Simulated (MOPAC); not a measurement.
Excited-state calculation of SnH$_{2}$O$_{2}$F$_{2}$

System: SnH$_{2}$O$_{2}$F$_{2}$, SMILES [OH][Sn]([OH])([F])[F].
Method: AM1, closed shell, in an applied electric field, COSMO solvent methanol (MOPAC 23.2.5).

The geometry comes from this level: GFN2-xTB.

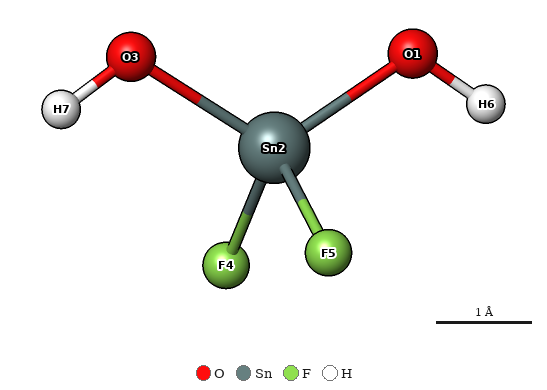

Fig. 1: The structure as given in the input (ball-and-stick view, seen at a tilt; atoms are numbered from 1 in the order of the input). Sticks mark near contacts. Bond lengths as drawn: F–Sn 1.89 Å, H–O 0.96 Å and O–Sn 1.86 Å.

### Input file (input.mop)
```
AM1 C.I.=(8,6) 1SCF FIELD=(0,0,0.3) PECI EPS=32.6 MECI AUX(PRECISION=6) T=10M THREADS=1
AM1 excited

O  -1.28836 1  0.76395 1  1.05072 1
Sn -0.01546 1 -0.02076 1 -0.06191 1
O   1.69177 1 -0.25874 1  0.64697 1
F  -0.66324 1 -1.69564 1 -0.66110 1
F   0.10999 1  0.99792 1 -1.65296 1
H  -2.14560 1  0.90086 1  0.63242 1
H   2.31089 1 -0.68758 1  0.04586 1
```

### File mol.xyz
```
7
AM1 excited
O     -1.288360     0.763950     1.050720
Sn    -0.015460    -0.020760    -0.061910
O      1.691770    -0.258740     0.646970
F     -0.663240    -1.695640    -0.661100
F      0.109990     0.997920    -1.652960
H     -2.145600     0.900860     0.632420
H      2.310890    -0.687580     0.045860
```

Launched with:
```bash
obabel mol.xyz -omop -xk "AM1 C.I.=(8,6) 1SCF FIELD=(0,0,0.3) PECI EPS=32.6 MECI AUX(PRECISION=6) T=10M THREADS=1" -O input.mop
mopac input.mop
```

### What the program printed
```
MOPAC v23.2.5
AM1 CALCULATION RESULTS

 *  AM1        - The AM1 Hamiltonian to be used
 *  FIELD      - AN EXTERNAL ELECTRIC FIELD IS TO BE USED
 *  C.I.=(N,M) - 6 DOUBLY FILLED LEVELS USED IN A C.I. INVOLVING 8 M.O.'S
 *  EPS=32.6   - USE COSMO IMPLICIT SOLVATION MODEL
 *  1SCF       - DO 1 SCF AND THEN STOP
 *  PECI       - SINGLE AND PAIRED ELECTRON EXCITATIONS ONLY
 *  THREADS=1  - MULTI-THREADING NOT USED
 *  AUX        - OUTPUT AUXILIARY INFORMATION
 *  MECI       - M.E.C.I. WORKING TO BE PRINTED
AM1 C.I.=(8,6) 1SCF FIELD=(0,0,0.3) PECI EPS=32.6 MECI AUX(PRECISION=6) T=10M THREADS=1
 AM1 excited

   ATOM   CHEMICAL          X               Y               Z
  NUMBER   SYMBOL      (ANGSTROMS)     (ANGSTROMS)     (ANGSTROMS)

     1       O         -1.28836000  *   0.76395000  *   1.05072000  *
     2      Sn         -0.01546000  *  -0.02076000  *  -0.06191000  *
     3       O          1.69177000  *  -0.25874000  *   0.64697000  *
     4       F         -0.66324000  *  -1.69564000  *  -0.66110000  *
     5       F          0.10999000  *   0.99792000  *  -1.65296000  *
     6       H         -2.14560000  *   0.90086000  *   0.63242000  *
     7       H          2.31089000  *  -0.68758000  *   0.04586000  *

          CARTESIAN COORDINATES

    NO.       ATOM           X           Y           Z

     1         O         -1.2884      0.7640      1.0507
     2        Sn         -0.0155     -0.0208     -0.0619
     3         O          1.6918     -0.2587      0.6470
     4         F         -0.6632     -1.6956     -0.6611
     5         F          0.1100      0.9979     -1.6530
     6         H         -2.1456      0.9009      0.6324
     7         H          2.3109     -0.6876      0.0459

           Empirical Formula: H2 O2 Sn F2  =     7 atoms

      MOLECULAR POINT GROUP   :   C2v

      RHF CALCULATION, NO. OF DOUBLY OCCUPIED LEVELS = 16

          THE ELECTRIC FIELD IS   0.00000   0.00000   0.30000 VOLTS/ANGSTROM

 -------------------------------------------------------------------------------
 AM1 C.I.=(8,6) 1SCF FIELD=(0,0,0.3) PECI EPS=32.6 MECI AUX(PRECISION=6) T=10M THREADS=1
 AM1 excited

     1SCF WAS SPECIFIED, SO BFGS WAS NOT USED
     SCF FIELD WAS ACHIEVED

                              AM1 CALCULATION

          FINAL HEAT OF FORMATION =       -238.01953 KCAL/MOL =    -995.87372 KJ/MOL
          VAN DER WAALS AREA      =        113.28 SQUARE ANGSTROMS

          DIELECTRIC ENERGY       =         -1.02854 EV
          COSMO AREA              =        113.28 SQUARE ANGSTROMS
          COSMO VOLUME            =        100.60 CUBIC ANGSTROMS

          IONIZATION POTENTIAL    =         11.356553 EV          STATE:   1 SINGLET ????
          HOMO LUMO ENERGIES (EV) =        -11.357  0.568
          NO. OF FILLED LEVELS    =         16
          MOLECULAR WEIGHT        =        190.7014         POINT GROUP:  C2v

          MOLECULAR DIMENSIONS (Angstroms)

            Atom       Atom       Distance
            H     7    H     6     4.76734
            F     4    F     5     2.97223
            O     3    F     4     2.14820

          SCF CALCULATIONS        =          2

          WALL-CLOCK TIME         =      0.023 SECONDS
          COMPUTATION TIME        =      0.021 SECONDS

   ATOM   CHEMICAL          X               Y               Z
  NUMBER   SYMBOL      (ANGSTROMS)     (ANGSTROMS)     (ANGSTROMS)

     1       O         -1.28836000  *   0.76395000  *   1.05072000  *
     2      Sn         -0.01546000  *  -0.02076000  *  -0.06191000  *
     3       O          1.69177000  *  -0.25874000  *   0.64697000  *
     4       F         -0.66324000  *  -1.69564000  *  -0.66110000  *
     5       F          0.10999000  *   0.99792000  *  -1.65296000  *
     6       H         -2.14560000  *   0.90086000  *   0.63242000  *
     7       H          2.31089000  *  -0.68758000  *   0.04586000  *

                             CARTESIAN COORDINATES

   1    O       -1.288360000     0.763950000     1.050720000
   2   Sn       -0.015460000    -0.020760000    -0.061910000
   3    O        1.691770000    -0.258740000     0.646970000
   4    F       -0.663240000    -1.695640000    -0.661100000
   5    F        0.109990000     0.997920000    -1.652960000
   6    H       -2.145600000     0.900860000     0.632420000
   7    H        2.310890000    -0.687580000     0.045860000

           Empirical Formula: H2 O2 Sn F2  =     7 atoms

      MOLECULAR POINT GROUP   :   C2v

                  EIGENVALUES
 -45.03700 -43.81562 -34.63349 -34.52196 -16.48784 -15.53974 -13.32565 -12.48138
 -12.45197 -11.99321 -11.69808 -11.64181 -11.54761 -11.46424 -11.43321 -11.35655
   0.56789   6.36457   6.66087   8.34169   9.18682   9.40428

              NET ATOMIC CHARGES AND DIPOLE CONTRIBUTIONS

  ATOM NO.   TYPE          CHARGE      No. of ELECS.   s-Pop       p-Pop
    1          O          -0.941996        6.9420     1.83627     5.10572
    2         Sn           2.847057        1.1529     0.55331     0.59963
    3          O          -0.942046        6.9420     1.83580     5.10625
    4          F          -0.715156        7.7152     1.88344     5.83172
    5          F          -0.707695        7.7077     1.88296     5.82474
    6          H           0.228029        0.7720     0.77197
    7          H           0.231806        0.7682     0.76819
 DIPOLE           X         Y         Z       TOTAL
 POINT-CHG.     0.090     0.084     0.105     0.162
 HYBRID        -0.132    -0.153    -0.559     0.595
 SUM           -0.042    -0.069    -0.454     0.461

          ATOMIC ORBITAL ELECTRON POPULATIONS

     Atom    s        px        py        pz
    1  O   1.83627   1.38681   1.93735   1.78156
    2 Sn   0.55331   0.20240   0.20697   0.19027
    3  O   1.83580   1.58974   1.84038   1.67613
    4  F   1.88344   1.96519   1.90260   1.96393
    5  F   1.88296   1.97559   1.95210   1.89705
    6  H   0.77197
    7  H   0.76819

          MULTI-ELECTRON CONFIGURATION INTERACTION CALCULATION

          COMPONENT OF SPIN  =  0.0

           NO OF CONFIGURATIONS CONSIDERED = 37

 CONFIGURATIONS CONSIDERED IN C.I.
 M.O. NUMBER :        11  12  13  14  15  16  17  18
          ENERGY

              1        1   1   1   1   1   1   0   0
         -0.0000       1   1   1   1   1   1   0   0

              2        1   1   1   1   1   1   0   0
          5.5541       1   1   1   1   1   0   1   0

              3        1   1   1   1   1   1   0   0
         11.9131       1   1   1   1   1   0   0   1

              4        1   1   1   1   1   1   0   0
          6.0033       1   1   1   1   0   1   1   0

              5        1   1   1   1   1   1   0   0
         12.3328       1   1   1   1   0   1   0   1

              6        1   1   1   1   1   1   0   0
          5.9913       1   1   1   0   1   1   1   0

              7        1   1   1   1   1   1   0   0
         11.3413       1   1   1   0   1   1   0   1

              8        1   1   1   1   1   1   0   0
          6.0342       1   1   0   1   1   1   1   0

              9        1   1   1   1   1   1   0   0
         11.4408       1   1   0   1   1   1   0   1

             10        1   1   1   1   1   1   0   0
          6.4706       1   0   1   1   1   1   1   0

             11        1   1   1   1   1   1   0   0
         13.1997       1   0   1   1   1   1   0   1

             12        1   1   1   1   1   1   0   0
          6.3856       0   1   1   1   1   1   1   0

             13        1   1   1   1   1   1   0   0
         12.9622       0   1   1   1   1   1   0   1

             14        1   1   1   1   1   0   1   0
          5.5541       1   1   1   1   1   1   0   0

             15        1   1   1   1   1   0   1   0
         15.8927       1   1   1   1   1   0   1   0

             16        1   1   1   1   1   0   0   1
         11.9131       1   1   1   1   1   1   0   0

             17        1   1   1   1   1   0   0   1
         30.7299       1   1   1   1   1   0   0   1

             18        1   1   1   1   0   1   1   0
          6.0033       1   1   1   1   1   1   0   0

             19        1   1   1   1   0   1   1   0
         14.9528       1   1   1   1   0   1   1   0

             20        1   1   1   1   0   1   0   1
         12.3328       1   1   1   1   1   1   0   0

             21        1   1   1   1   0   1   0   1
         29.9925       1   1   1   1   0   1   0   1

             22        1   1   1   0   1   1   1   0
          5.9913       1   1   1   1   1   1   0   0

             23        1   1   1   0   1   1   1   0
         15.9795       1   1   1   0   1   1   1   0

             24        1   1   1   0   1   1   0   1
         11.3413       1   1   1   1   1   1   0   0

             25        1   1   1   0   1   1   0   1
         26.9030       1   1   1   0   1   1   0   1

             26        1   1   0   1   1   1   1   0
          6.0342       1   1   1   1   1   1   0   0

             27        1   1   0   1   1   1   1   0
         14.4130       1   1   0   1   1   1   1   0

             28        1   1   0   1   1   1   0   1
         11.4408       1   1   1   1   1   1   0   0

             29        1   1   0   1   1   1   0   1
         25.6642       1   1   0   1   1   1   0   1

             30        1   0   1   1   1   1   1   0
          6.4706       1   1   1   1   1   1   0   0

             31        1   0   1   1   1   1   1   0
         20.0967       1   0   1   1   1   1   1   0

             32        1   0   1   1   1   1   0   1
         13.1997       1   1   1   1   1   1   0   0

             33        1   0   1   1   1   1   0   1
         36.6133       1   0   1   1   1   1   0   1

             34        0   1   1   1   1   1   1   0
          6.3856       1   1   1   1   1   1   0   0

             35        0   1   1   1   1   1   1   0
         17.4475       0   1   1   1   1   1   1   0

             36        0   1   1   1   1   1   0   1
         12.9622       1   1   1   1   1   1   0   0

             37        0   1   1   1   1   1   0   1
         33.2514       0   1   1   1   1   1   0   1

  STATE       ENERGY (EV)        Q.N.  SPIN   SYMMETRY              POLARIZATION
         ABSOLUTE     RELATIVE                                X           Y           Z

    1+   -0.020357    0.000000     1+  SINGLET     ????
    2     5.179107    5.199464     1   TRIPLET     ????
    3     5.460714    5.481071     2   SINGLET     ????      0.0001      0.0001      0.0001
    4     5.595067    5.615424     2   TRIPLET     ????
    5     5.561578    5.581935     3   TRIPLET     ????
    6     5.652777    5.673134     4   TRIPLET     ????
    7     6.021363    6.041720     3   SINGLET     ????      0.0040      0.0261      0.0015
    8     5.868831    5.889188     5   TRIPLET     ????
    9     6.015637    6.035994     6   TRIPLET     ????
   10     6.211644    6.232001     4   SINGLET     ????      0.1338      0.0121      0.0001
   11     6.240860    6.261217     5   SINGLET     ????      0.0120      0.0000      0.0091
   12     6.494541    6.514897     6   SINGLET     ????      0.0007      0.0206      0.1716
   13     6.382972    6.403329     7   SINGLET     ????      0.0071      0.0640      0.0182
   14     9.908732    9.929089     7   TRIPLET     ????
   15    10.334885   10.355242     8   SINGLET     ????      0.0005      0.0077      0.0000
   16    11.014866   11.035223     8   TRIPLET     ????
   17    11.321050   11.341407     9   SINGLET     ????      0.0010      0.0001      0.0017
   18    11.799076   11.819433     9   TRIPLET     ????
   19    11.967649   11.988006    10   SINGLET     ????      0.0004      0.0048      0.0002
   20    12.156993   12.177350    10   TRIPLET     ????
   21    12.291610   12.311967    11   SINGLET     ????      0.0010      0.0000      0.0027
   22    12.854100   12.874457    12   SINGLET     ????      0.0004      0.0000      0.0001
   23    12.563710   12.584067    11   TRIPLET     ????
   24    12.671917   12.692274    12   TRIPLET     ????
   25    12.629039   12.649396    13   SINGLET     ????      0.0008      0.0085      0.0050
   26    13.464059   13.484416    14   SINGLET     ????      0.0001      0.0001      0.0000
   27    14.201241   14.221598    15   SINGLET     ????      0.0001      0.0001      0.0000
   28    14.974372   14.994729    16   SINGLET     ????      0.0000      0.0001      0.0000
   29    16.264058   16.284415    17   SINGLET     ????
   30    18.445109   18.465466    18   SINGLET     ????
   31    19.486590   19.506947    19   SINGLET     ????      0.0000      0.0000      0.0000
   32    24.662876   24.683233    20   SINGLET     ????
   33    25.916122   25.936479    21   SINGLET     ????
   34    27.965559   27.985916    22   SINGLET     ????
   35    29.778774   29.799131    23   SINGLET     ????
   36    32.375288   32.395645    24   SINGLET     ????
   37    34.192593   34.212950    25   SINGLET     ????
           The "+" symbol indicates the root used.

 *                    *
 * JOB ENDED NORMALLY *
 *                    *

 TOTAL JOB TIME:             0.04 SECONDS

 == MOPAC DONE ==
```

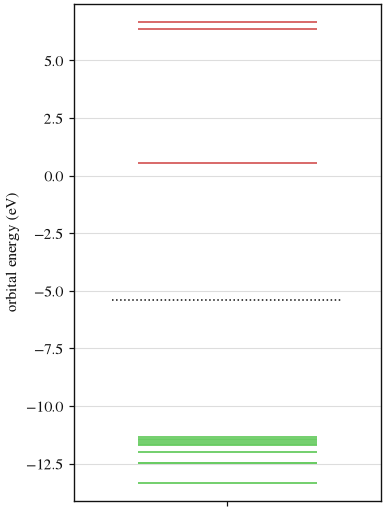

Fig. 2: Orbital energies near the frontier; the dotted line parts filled from empty levels, and levels within 0.02 eV of each other stand side by side. Highest filled −11.36 eV, lowest empty 0.57 eV, 11.93 eV apart.

### Results in brief

```json
{"quantity": "outcome", "value": "converged"}
{"quantity": "heat of formation", "value": "−238.02 kcal/mol"}
{"quantity": "basis functions", "value": "22"}
{"quantity": "HOMO", "value": "−11.36 eV"}
{"quantity": "LUMO", "value": "0.57 eV"}
{"quantity": "dipole moment", "value": "0.46 D"}
{"quantity": "hardware", "value": "1 thread of Arm Neoverse N1, 16 GiB of memory available, shared host"}
{"quantity": "peak memory", "value": "0.12 GiB"}
```

MOPAC's energies along a path are heats of formation.
